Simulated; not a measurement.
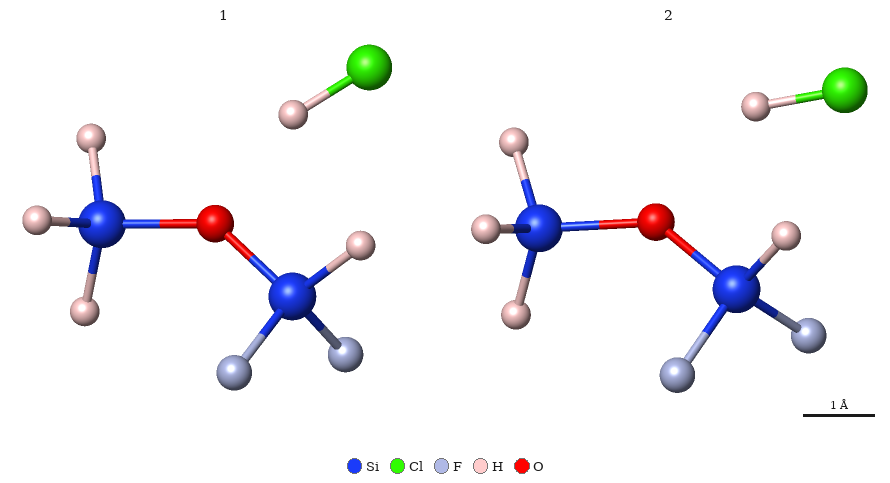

Two geometries of Si2H5OClF2, drawn at one scale. One is the start of a relaxation, the other its converged end. The picture is a ball-and-stick view, seen at a tilt.

Computed with an electronic-structure code, RKS B3LYP-D4/def2-SVP. Set-up: no spin polarisation; force threshold 0.03 eV/Å; at most 50 steps.

Question: Which one is relaxed?

Answer: Structure 1 is the relaxed one. The run was meant to prepare an end point of a later path (reaction) calculation, from a guessed geometry; whether the relaxed structure still is that end point isn't judged here. After 14 accepted moves (15 points after the start) the energy has fallen by 0.105 eV. The largest force component goes from 1.6 to 0.028 eV/Å. The line search rejected the trial step at point 6 of the run, counted from 0. The forces were under the threshold at step 7 (counted from 0), but the run went on from there. The largest move after the best rigid fit is that of the Cl atom, 0.59 Å. Largest moves by element: Cl 0.59 Å, H 0.46 Å, F 0.38 Å, O 0.22 Å, Si 0.14 Å. Among the contacts that change: O–Si 1.711 → 1.645 Å, Cl–H 1.312 → 1.300 Å, O–Si 1.683 → 1.692 Å. Bond angles that change, for instance: Si–O–Si 135.4° → 139.3°. Among other motions, groups turn about O–Si by about 30°. Cost: 55 s on 4 threads of Arm Neoverse N1, with other jobs on the host, peak memory 0.32 GiB.

Limits of the set-up: the start holds two separate molecules, 2.3 Å apart at their closest, whose relative position is a soft coordinate.
